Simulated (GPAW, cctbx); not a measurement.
# Structure factors of ZrSe₂ by PBE, LDA, revPBE and r²SCAN

ZrSe₂ (space group P3̄m1, No. 164), a = 3.821 Å and c = 6.706 Å. The same cell was run with PBE, LDA, revPBE and r²SCAN in GPAW, and the bars show how far three structure factors of the conventional cell lie from those by PBE. The cell and the atoms were relaxed with PBE first. Core electrons are frozen as in free atoms, for r²SCAN as in those by PBE.

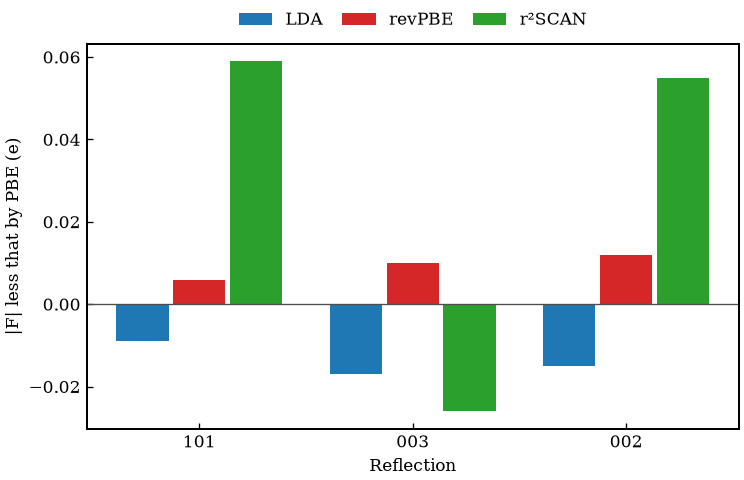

| functional | F(101) (e) | F(003) (e) | F(002) (e) |
| --- | --- | --- | --- |
| PBE | 19.247 | 14.175 | 23.649 |
| LDA | 19.238 | 14.158 | 23.634 |
| revPBE | 19.253 | 14.185 | 23.661 |
| r²SCAN | 19.306 | 14.149 | 23.704 |

The largest difference is 0.059 e, by r²SCAN on 101. For comparison, bonding itself changes |F| of 101 by 0.331 e with PBE, so the choice of functional is a small correction to it.

Unless a measurement is named, the values are calculated.

Wall times of the underlying runs (ZrSe2), on shared hosts:

| program | run | level | atoms | k-mesh | cutoff | hardware | runs | wall time |
| --- | --- | --- | --- | --- | --- | --- | --- | --- |
| GPAW | SCF and density | PBE | 3 | 6×6×3 | 450 eV | 4 MPI ranks of Arm Neoverse V1 | 1 | 6.4 s |
| cctbx | structure factors | – | – | – | – | 1 thread of Arm Neoverse V1 | 2 | 0.24 to 0.25 s each |
| GPAW | SCF and density | LDA | 3 | 6×6×3 | 450 eV | 4 MPI ranks of Arm Neoverse V1 | 1 | 6.2 s |
| GPAW | SCF and density | revPBE | 3 | 6×6×3 | 450 eV | 4 MPI ranks of Arm Neoverse V1 | 1 | 6.5 s |
| GPAW | SCF and density | r2SCAN | 3 | 6×6×3 | 450 eV | 4 MPI ranks of Arm Neoverse V1 | 1 | 15 s |

Each time is that of one step. Some steps read the files of earlier runs, which need not all be listed here.
